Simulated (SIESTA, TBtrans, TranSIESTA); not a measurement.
**Transport through 11 atomic layers of InAs(001), As-terminated, between Mo(100) leads (relaxed at zero bias, lead layers held)**

Aim: how much does the transmission of 11 atomic layers of InAs(001), As-terminated, between Mo(100) leads (relaxed at zero bias, lead layers held) hang on the level of theory, and what does each level cost? The current runs along the third cell vector; the first and last atoms are layers of the leads.

Main program and level: SIESTA 5.4.2, TranSIESTA 5.4.2 and TBtrans 5.4.2; PBE, numerical atomic orbitals (DZP), PseudoDojo norm-conserving files converted to PSML; other levels are named step by step, in the first sound run; inputs show where later runs differ.

## Step 1: The starting structure

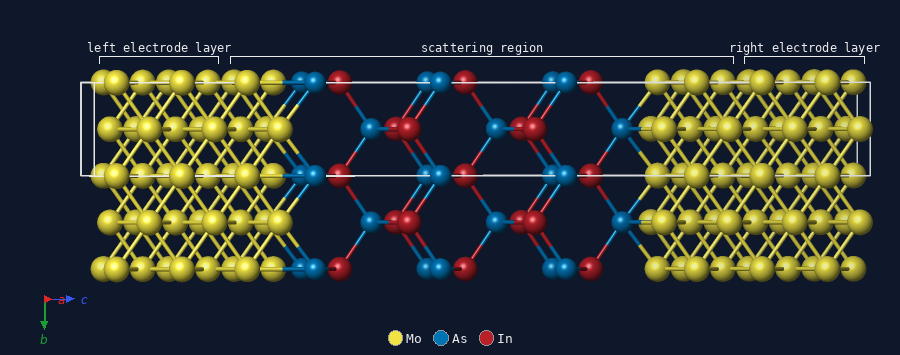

Start, viewed from the side, with the c axis across the page; molybdenum yellow, arsenic blue, indium red. 1×2×1 cells are drawn. Some periodic images of atoms are drawn too.

The cell holds 37 atoms: 26 Mo, 6 As and 5 In. Cell: a = 4.469 Å, b = 4.469 Å, c = 37.550 Å, α = 90.0°, β = 90.0°, γ = 90.0°. Regions: left electrode layer, 8 atoms (8 Mo); scattering region, 21 atoms (10 Mo, 6 As and 5 In); right electrode layer, 8 atoms (8 Mo). The structure's axis is c.

## Step 2: Relaxation with the leads held

The cell was put together by a script, and a conductance hangs on how the channel binds, so the channel relaxes first, in a cell of fixed length. The input lists the atoms that are held; the electrode layers are among them, since they must match the electrode run.

RELAX.fdf

```
SystemLabel RELAX
NumberOfAtoms 37
NumberOfSpecies 3
%block ChemicalSpeciesLabel
  1 42 Mo
  2 33 As
  3 49 In
%endblock ChemicalSpeciesLabel
LatticeConstant 1.0 Ang
%block LatticeVectors
  4.468915 0.000000 0.000000
  0.000000 4.468915 0.000000
  0.000000 0.000000 37.550315
%endblock LatticeVectors
AtomicCoordinatesFormat Ang
%block AtomicCoordinatesAndAtomicSpecies
  0.000000 0.000000 0.790000 1
  2.234457 2.234457 0.790000 1
  2.234457 0.000000 2.370000 1
  0.000000 2.234457 2.370000 1
  0.000000 0.000000 3.950000 1
  2.234457 2.234457 3.950000 1
  2.234457 0.000000 5.530000 1
  0.000000 2.234457 5.530000 1
  0.000000 0.000000 7.110000 1
  2.234457 2.234457 7.110000 1
  2.234457 0.000000 8.690000 1
  0.000000 2.234457 8.690000 1
  0.000000 0.000000 10.393907 2
  2.234457 0.000000 11.912157 3
  2.234457 2.234457 13.430407 2
  0.000000 2.234457 14.948657 3
  0.000000 0.000000 16.466907 2
  2.234457 0.000000 17.985157 3
  2.234457 2.234457 19.503407 2
  0.000000 2.234457 21.021657 3
  0.000000 0.000000 22.539907 2
  2.234457 0.000000 24.058157 3
  2.234457 2.234457 25.576407 2
  2.234457 0.000000 27.280315 1
  0.000000 2.234457 27.280315 1
  0.000000 0.000000 28.860315 1
  2.234457 2.234457 28.860315 1
  2.234457 0.000000 30.440315 1
  0.000000 2.234457 30.440315 1
  0.000000 0.000000 32.020315 1
  2.234457 2.234457 32.020315 1
  2.234457 0.000000 33.600315 1
  0.000000 2.234457 33.600315 1
  0.000000 0.000000 35.180315 1
  2.234457 2.234457 35.180315 1
  2.234457 0.000000 36.760315 1
  0.000000 2.234457 36.760315 1
%endblock AtomicCoordinatesAndAtomicSpecies
XC.Functional GGA
XC.Authors PBE
PAO.BasisSize DZP
PAO.EnergyShift 0.01 Ry
PAO.SplitNorm 0.15
Mesh.Cutoff 250 Ry
ElectronicTemperature 800 K
Spin non-polarized
MaxSCFIterations 70
SCF.MustConverge true
SCF.DM.Tolerance 0.001
SCF.H.Tolerance 0.01 eV
SCF.Mixer.Method Pulay
SCF.Mixer.Weight 0.05
SCF.Mixer.History 10
WriteMullikenPop 1
%block kgrid.MonkhorstPack
  4 0 0 0.0
  0 4 0 0.0
  0 0 1 0.0
%endblock kgrid.MonkhorstPack
Diag.ParallelOverK true
MD.TypeOfRun Broyden
MD.Steps 16
MD.MaxForceTol 0.08 eV/Ang
MD.MaxDispl 0.15 Ang
Geometry.Must.Converge false
WriteForces true
WriteMDXmol true
%block Geometry.Constraints
  atom [1 -- 8]
  atom [30 -- 37]
%endblock Geometry.Constraints
```

Command:

```bash
$ OMP_NUM_THREADS=1 mpirun -n 4 siesta RELAX.fdf > relax.out
```

The log of the run:

```text
[set-up: chosen lines alone; mixer, timer, moment and ruler lines and repeats of a warning are left out throughout]
                           *  WELCOME TO SIESTA  *
reinit: Reading from file RELAX.fdf
reinit: System Label: RELAX
Semicore shell(s) with  8 electrons included in the valence for Mo
Semicore shell(s) with 10 electrons included in the valence for As
Semicore shell(s) with 10 electrons included in the valence for In
%block PAO.Basis                 # Define Basis set
# WARNING: This information might be incomplete!
Mo                    5                    # Species label, number of l-shells
 n=4   0   1                         # n, l, Nzeta
   2.931
   1.000
 n=5   0   2                         # n, l, Nzeta
   7.780      5.825
   1.000      1.000
 n=4   1   1                         # n, l, Nzeta
   3.346
   1.000
 n=5   1   1                         # n, l, Nzeta
   7.780
   1.000
 n=4   2   2                         # n, l, Nzeta
   5.681      3.889
   1.000      1.000
As                    4                    # Species label, number of l-shells
 n=4   0   2                         # n, l, Nzeta
   4.878      3.442
   1.000      1.000
 n=4   1   2                         # n, l, Nzeta
   6.330      4.543
   1.000      1.000
 n=3   2   1                         # n, l, Nzeta
   2.547
   1.000
 n=4   2   1                         # n, l, Nzeta
   6.330
   1.000
In                    4                    # Species label, number of l-shells
 n=5   0   2                         # n, l, Nzeta
   6.130      4.466
   1.000      1.000
 n=5   1   2                         # n, l, Nzeta
   8.345      6.217
   1.000      1.000
 n=4   2   1                         # n, l, Nzeta
   3.597
   1.000
 n=5   2   1                         # n, l, Nzeta
   8.345
   1.000
%endblock PAO.Basis
siesta: System type = bulk
initatomlists: Number of atoms, orbitals, and projectors:     37   692   666
redata: Spin configuration                          = none
redata: Mesh Cutoff                                 =   250.0000 Ry
redata: Max. number of SCF Iter                     =       70
Total number of electrons:   519.000000
siesta: k-grid: Number of k-points = 11
  [ 1 -- 8 ]
  [ 30 -- 37 ]
                        Begin Broyden opt. move =      0
Attempting to read DM from file... Failed...
InitMesh: MESH = 48 x 48 x 360 = 829440
InitMesh: Mesh cutoff (required, used) =   250.000   254.027 Ry
[...]
iscf     Eharris(eV)        E_KS(eV)     FreeEng(eV)     dDmax    Ef(eV) dHmax(eV)
   scf:    1   -75421.806351   -75867.378957   -75867.666684  1.126043 -2.246565 71.157199
   scf:    2   -54331.719043   -69358.890606   -69359.413858  1.016528 -3.338248523.238268
   scf:    3   -74463.473789   -75937.012642   -75937.301036  1.090233 -2.658440 64.675108
   scf:    4   -76043.415711   -76004.641877   -76004.957250  0.076263 -2.643501 29.874393
   scf:    5   -76037.353461   -76027.577519   -76027.848019  0.110906 -2.854088  6.834710
   scf:    6   -76031.403310   -76030.655470   -76030.914971  0.070373 -2.974210 11.722362
   scf:    7   -76038.602541   -76035.688898   -76035.936992  0.072844 -3.101829  6.729651
   scf:    8   -76049.462383   -76044.265396   -76044.553844  0.235214 -3.530340  6.661228
   scf:    9   -76045.418552   -76045.589811   -76045.930136  0.054229 -3.534327  4.121129
   scf:   10   -76045.971137   -76045.816554   -76046.159593  0.008741 -3.549078  3.116180
   scf:   11   -76045.315634   -76045.885010   -76046.219271  0.021195 -3.595518  1.859545
   scf:   12   -76044.582612   -76045.759320   -76046.115685  0.027623 -3.541190  2.466361
[... 113 or more further cycles, with the geometry moves between them ...]
   scf:   12   -76047.024711   -76047.024585   -76047.298893  0.000278 -3.564482  0.020276
   scf:   13   -76047.024611   -76047.024603   -76047.298904  0.000053 -3.564382  0.003832
SCF Convergence by DM+H criterion
max |DM_out - DM_in|         :     0.0000525031
max |H_out - H_in|      (eV) :     0.0038324503
SCF cycle converged after 13 iterations
[...]
siesta: E_KS(eV) =           -76047.0246
[...]
Max    0.098053    constrained
[...]
Begin Broyden opt. move =      9
[...]
InitMesh: MESH = 48 x 48 x 360 = 829440
InitMesh: Mesh cutoff (required, used) =   250.000   254.027 Ry
[...]
iscf     Eharris(eV)        E_KS(eV)     FreeEng(eV)     dDmax    Ef(eV) dHmax(eV)
   scf:    1   -76044.693894   -76046.284738   -76046.567355  0.024615 -3.561383  5.095632
   scf:    2    -3151.105338   -51783.999528   -51784.534037  1.705775 -2.402980**********
   scf:    3   -76198.483608   -76046.496286   -76046.767128  1.704788 -3.567795  4.672218
   scf:    4   -76046.854281   -76047.004908   -76047.276731  0.008546 -3.569638  1.146969
   scf:    5   -76047.004668   -76047.024538   -76047.297704  0.004970 -3.566924  0.369421
   scf:    6   -76047.027630   -76047.026839   -76047.299966  0.000777 -3.566707  0.204615
   scf:    7   -76047.028681   -76047.028086   -76047.301019  0.000620 -3.566305  0.055542
   scf:    8   -76047.028297   -76047.028213   -76047.301112  0.000216 -3.566141  0.038829
   scf:    9   -76047.028347   -76047.028300   -76047.301162  0.000253 -3.566072  0.027245
   scf:   10   -76047.028271   -76047.028304   -76047.301204  0.000277 -3.566189  0.007534
SCF Convergence by DM+H criterion
max |DM_out - DM_in|         :     0.0002767041
max |H_out - H_in|      (eV) :     0.0075340277
SCF cycle converged after 10 iterations
[...]
siesta: E_KS(eV) =           -76047.0283
[...]
Max    0.075161    constrained
[...]
outcoor: Relaxed atomic coordinates (Ang):
[...]
siesta: Final energy (eV):
siesta:  Band Struct. =  -14052.373131
siesta:       Kinetic =   33828.720597
siesta:       Hartree =  108755.312700
siesta:         Edftu =       0.000000
siesta:       Eso     =       0.000000
siesta:    Ext. field =       0.000000
siesta:         Exch. =  -12963.365632
siesta:         Corr. =    -921.052242
siesta:     Bulk bias =       0.000000
siesta:   Exch.-corr. =  -13884.417874
siesta:  Ion-electron = -253648.527702
siesta:       Ion-ion =   48901.883974
siesta:       Ekinion =       0.000000
siesta: D3 dispersion =       0.000000
siesta:         Total =  -76047.028304
siesta:         Fermi =      -3.566189
[...]
WARNING: BASIS_ENTHALPY and BASIS_HARRIS_ENTHALPY files are deprecated. They will be removed in future releases.
[...]
Job completed
Job completed
```

Run time: 16 min. Hardware: 4 MPI ranks of Arm Neoverse V1, shared host; peak memory 1.8 GiB.

Relaxation path:

| step | energy less that of the first step (eV) |
| --- | --- |
| 1 | 0.0000 |
| 2 | -0.2009 |
| 3 | -0.6935 |
| 4 | -0.7280 |
| 5 | -0.7641 |
| 6 | -0.8118 |
| 7 | -0.8719 |
| 8 | -0.8794 |
| 9 | -0.8880 |

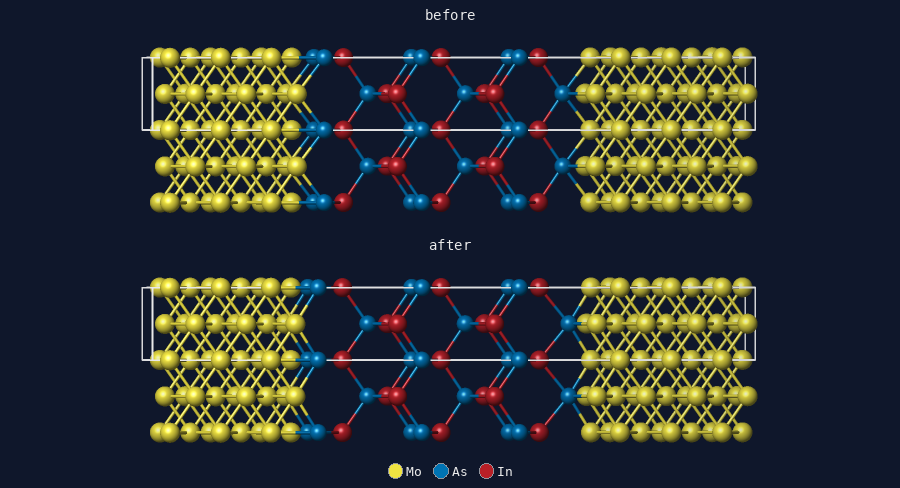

Before and after, at one scale.

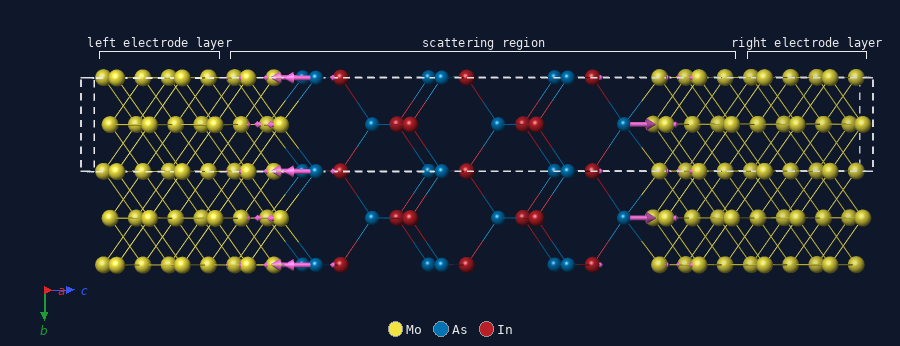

Displacements in the relaxation, exaggerated; the longest in the cell stands for 0.38 Å. 1×2×1 cells are drawn. Some periodic images of atoms are drawn too.

The atoms that moved most (Å):

| atom | dx | dy | dz | length |
| --- | --- | --- | --- | --- |
| As13 | 0.000 | 0.000 | -0.379 | 0.379 |
| As23 | 0.000 | 0.000 | 0.370 | 0.370 |
| Mo12 | 0.000 | 0.000 | -0.092 | 0.092 |
| Mo25 | 0.000 | 0.000 | 0.085 | 0.085 |
| In14 | 0.000 | 0.000 | -0.060 | 0.060 |
| In22 | 0.000 | 0.000 | 0.054 | 0.054 |
| Mo11 | 0.000 | 0.000 | -0.053 | 0.053 |
| Mo24 | 0.000 | 0.000 | 0.045 | 0.045 |

Final coordinates:

```xyz
37
Lattice="4.4689 0.0000 0.0000 0.0000 4.4689 0.0000 0.0000 0.0000 37.5503" Properties=species:S:1:pos:R:3 pbc="T T T"
Mo    0.0000    0.0000    0.7900
Mo    2.2345    2.2345    0.7900
Mo    2.2345    0.0000    2.3700
Mo    0.0000    2.2345    2.3700
Mo    0.0000    0.0000    3.9500
Mo    2.2345    2.2345    3.9500
Mo    2.2345    0.0000    5.5300
Mo    0.0000    2.2345    5.5300
Mo    0.0000    0.0000    7.0808
Mo    2.2345    2.2345    7.1460
Mo    2.2345    0.0000    8.6372
Mo    0.0000    2.2345    8.5976
As    0.0000    0.0000   10.0153
In    2.2345    0.0000   11.8525
As    2.2345    2.2345   13.4206
In    0.0000    2.2345   14.9660
As    0.0000    0.0000   16.4786
In    2.2345    0.0000   17.9851
As    2.2345    2.2345   19.4917
In    0.0000    2.2345   21.0035
As    0.0000    0.0000   22.5474
In    2.2345    0.0000   24.1123
As    2.2345    2.2345   25.9461
Mo    2.2345    0.0000   27.3254
Mo    0.0000    2.2345   27.3655
Mo    0.0000    0.0000   28.8184
Mo    2.2345    2.2345   28.8807
Mo    2.2345    0.0000   30.4438
Mo    0.0000    2.2345   30.4374
Mo    0.0000    0.0000   32.0203
Mo    2.2345    2.2345   32.0203
Mo    2.2345    0.0000   33.6003
Mo    0.0000    2.2345   33.6003
Mo    0.0000    0.0000   35.1803
Mo    2.2345    2.2345   35.1803
Mo    2.2345    0.0000   36.7603
Mo    0.0000    2.2345   36.7603
```

Numbers from this step:

```
free energy                            : -76047.3012 eV
Fermi energy                           : -3.566 eV
orbitals                               : 692
largest force component on a free atom : 0.07516 eV/Å
geometry steps                         : 10
```

The path lists 9 of the run's 10 geometries; the energy of the last one is missing from the table. From the first geometry to the last the energy changes by -0.892 eV.

## Step 3: Bulk run of the lead

This step: PBE, numerical atomic orbitals (DZP), PseudoDojo norm-conserving files converted to PSML; periodic bulk run (SIESTA 5.4.2).

System of this step: principal layer of the lead. It takes space group Im-3m (No. 229, cubic). Conventional cell: a = 3.160 Å, b = 3.160 Å, c = 3.160 Å, α = 90.00°, β = 90.00°, γ = 90.00°. Nearest to Mo lie 8 Mo at 2.74 Å.

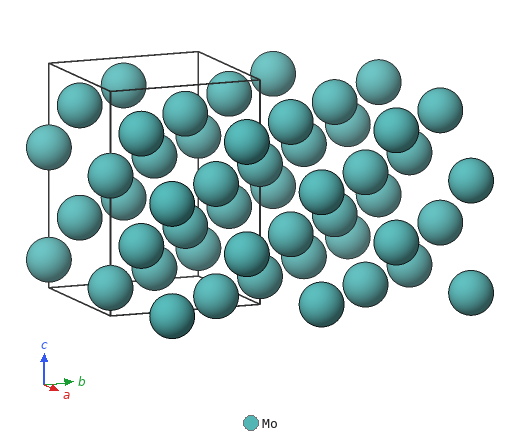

The cell of this step (molybdenum teal). 2×2×1 cells are drawn. Some periodic images of atoms are drawn too.

First the electrode alone: a periodic run of one principal layer, saved for the self-energies. Its Fermi level is the reference for all that follows.

ELEC.fdf

```
SystemLabel ELEC
NumberOfAtoms 8
NumberOfSpecies 3
%block ChemicalSpeciesLabel
  1 42 Mo
  2 33 As
  3 49 In
%endblock ChemicalSpeciesLabel
LatticeConstant 1.0 Ang
%block LatticeVectors
  4.468915 0.000000 0.000000
  0.000000 4.468915 0.000000
  0.000000 0.000000 6.320000
%endblock LatticeVectors
AtomicCoordinatesFormat Ang
%block AtomicCoordinatesAndAtomicSpecies
  0.000000 0.000000 0.790000 1
  2.234457 2.234457 0.790000 1
  2.234457 0.000000 2.370000 1
  0.000000 2.234457 2.370000 1
  0.000000 0.000000 3.950000 1
  2.234457 2.234457 3.950000 1
  2.234457 0.000000 5.530000 1
  0.000000 2.234457 5.530000 1
%endblock AtomicCoordinatesAndAtomicSpecies
XC.Functional GGA
XC.Authors PBE
PAO.BasisSize DZP
PAO.EnergyShift 0.01 Ry
PAO.SplitNorm 0.15
Mesh.Cutoff 300 Ry
ElectronicTemperature 300 K
Spin non-polarized
MaxSCFIterations 200
SCF.MustConverge true
SCF.DM.Tolerance 0.0001
SCF.H.Tolerance 0.001 eV
SCF.Mixer.Method Pulay
SCF.Mixer.Weight 0.05
SCF.Mixer.History 10
WriteMullikenPop 1
%block kgrid.MonkhorstPack
  6 0 0 0.0
  0 6 0 0.0
  0 0 16 0.0
%endblock kgrid.MonkhorstPack
Diag.ParallelOverK true
TS.HS.Save true
TS.DE.Save true
```

Command:

```bash
$ OMP_NUM_THREADS=1 mpirun -n 4 siesta ELEC.fdf > dzp.lead.out
```

The log of the run:

```text
[set-up: chosen lines alone; mixer, timer, moment and ruler lines and repeats of a warning are left out throughout]
                           *  WELCOME TO SIESTA  *
reinit: Reading from file ELEC.fdf
reinit: System Label: ELEC
Semicore shell(s) with  8 electrons included in the valence for Mo
Semicore shell(s) with 10 electrons included in the valence for As
Semicore shell(s) with 10 electrons included in the valence for In
%block PAO.Basis                 # Define Basis set
# WARNING: This information might be incomplete!
Mo                    5                    # Species label, number of l-shells
 n=4   0   1                         # n, l, Nzeta
   2.931
   1.000
 n=5   0   2                         # n, l, Nzeta
   7.780      5.825
   1.000      1.000
 n=4   1   1                         # n, l, Nzeta
   3.346
   1.000
 n=5   1   1                         # n, l, Nzeta
   7.780
   1.000
 n=4   2   2                         # n, l, Nzeta
   5.681      3.889
   1.000      1.000
As                    4                    # Species label, number of l-shells
 n=4   0   2                         # n, l, Nzeta
   4.878      3.442
   1.000      1.000
 n=4   1   2                         # n, l, Nzeta
   6.330      4.543
   1.000      1.000
 n=3   2   1                         # n, l, Nzeta
   2.547
   1.000
 n=4   2   1                         # n, l, Nzeta
   6.330
   1.000
In                    4                    # Species label, number of l-shells
 n=5   0   2                         # n, l, Nzeta
   6.130      4.466
   1.000      1.000
 n=5   1   2                         # n, l, Nzeta
   8.345      6.217
   1.000      1.000
 n=4   2   1                         # n, l, Nzeta
   3.597
   1.000
 n=5   2   1                         # n, l, Nzeta
   8.345
   1.000
%endblock PAO.Basis
siesta: System type = bulk
initatomlists: Number of atoms, orbitals, and projectors:      8   152   144
redata: Spin configuration                          = none
redata: Mesh Cutoff                                 =   300.0000 Ry
redata: Max. number of SCF Iter                     =      200
Total number of electrons:   112.000000
siesta: k-grid: Number of k-points = 312
Attempting to read DM from file... Failed...
InitMesh: MESH = 48 x 48 x 72 = 165888
InitMesh: Mesh cutoff (required, used) =   300.000   318.846 Ry
[...]
iscf     Eharris(eV)        E_KS(eV)     FreeEng(eV)     dDmax    Ef(eV) dHmax(eV)
   scf:    1   -15228.026392   -15282.080019   -15282.086068  0.473146 -1.941998  6.671241
   scf:    2   -15285.446603   -15283.779786   -15283.787186  0.041579 -2.069887  6.099442
   scf:    3   -15297.134639   -15292.533700   -15292.544712  0.371680 -3.377809  0.167185
   scf:    4   -15292.480397   -15292.524088   -15292.534600  0.028680 -3.270029  0.376602
   scf:    5   -15292.563736   -15292.546920   -15292.557836  0.012454 -3.362046  0.092857
   scf:    6   -15292.549168   -15292.548451   -15292.559475  0.004490 -3.390117  0.005574
   scf:    7   -15292.548478   -15292.548469   -15292.559480  0.000588 -3.388213  0.004340
   scf:    8   -15292.548470   -15292.548470   -15292.559481  0.000041 -3.388457  0.003493
   scf:    9   -15292.548469   -15292.548469   -15292.559481  0.000014 -3.388521  0.003238
mix: Pulay -- inversion failed, > SVD [rank/size] 3 / 8
   scf:   10   -15292.548465   -15292.548468   -15292.559484  0.000174 -3.389556  0.000514
   scf:   11   -15292.548468   -15292.548468   -15292.559484  0.000011 -3.389479  0.000284
SCF Convergence by DM+H criterion
max |DM_out - DM_in|         :     0.0000109131
max |H_out - H_in|      (eV) :     0.0002837423
SCF cycle converged after 11 iterations
[...]
siesta: E_KS(eV) =           -15292.5485
[...]
Max    0.000007    constrained
[...]
siesta: Final energy (eV):
siesta:  Band Struct. =   -3197.837389
siesta:       Kinetic =    4821.119728
siesta:       Hartree =    1931.747087
siesta:         Edftu =       0.000000
siesta:       Eso     =       0.000000
siesta:    Ext. field =       0.000000
siesta:         Exch. =   -2067.482586
siesta:         Corr. =    -172.708916
siesta:     Bulk bias =       0.000000
siesta:   Exch.-corr. =   -2240.191502
siesta:  Ion-electron =   -9558.795292
siesta:       Ion-ion =  -10246.428489
siesta:       Ekinion =       0.000000
siesta: D3 dispersion =       0.000000
siesta:         Total =  -15292.548468
siesta:         Fermi =      -3.389479
[...]
WARNING: BASIS_ENTHALPY and BASIS_HARRIS_ENTHALPY files are deprecated. They will be removed in future releases.
[...]
Mulliken Atomic Populations:
Atom #   charge [q] valence [e]  Species
     1     0.000001   13.999999  Mo
     2    -0.000001   14.000001  Mo
     3     0.000000   14.000000  Mo
     4     0.000000   14.000000  Mo
     5     0.000001   13.999999  Mo
     6    -0.000001   14.000001  Mo
     7     0.000000   14.000000  Mo
     8     0.000000   14.000000  Mo
--------------------
 Total     0.000000
[...]
Job completed
Job completed
```

Run time: 35 s. Hardware: 4 MPI ranks; peak memory 0.93 GiB.

This step gave:

| Property | Result |
| --- | --- |
| free energy | -15292.5595 eV |
| Fermi energy | -3.389 eV |
| orbitals | 152 |
| largest coupling past the next principal layer | 4.31e-7 eV |

SIESTA lists orbital radii in bohr. The longest on the lead's atoms, 7.78 bohr, is 4.12 Å, so two such orbitals overlap up to 8.23 Å; the nearest atoms of layers two apart are 8.21 Å apart. The projectors of the pseudopotentials let the Hamiltonian reach a little farther than the overlap.

The open system couples each principal layer to its neighbours alone. The stored Hamiltonian's elements past the next layer are 4.3e-7 eV at most, small enough to leave out.

(Continued in part 2 of 4.)

[Logs are printed without paths, hosts, clocks, repeated set-up lines and the standing remarks that a program may print on its own settings, such as how far it seeks lower states.]

[Hosts, paths, dates, database ids (printed as entryN), source tags and the programs' standing remarks are cut or masked in the printed files.]

[The hand estimate by Mott's formula is printed only where it lies within 25 % of the full integral.]
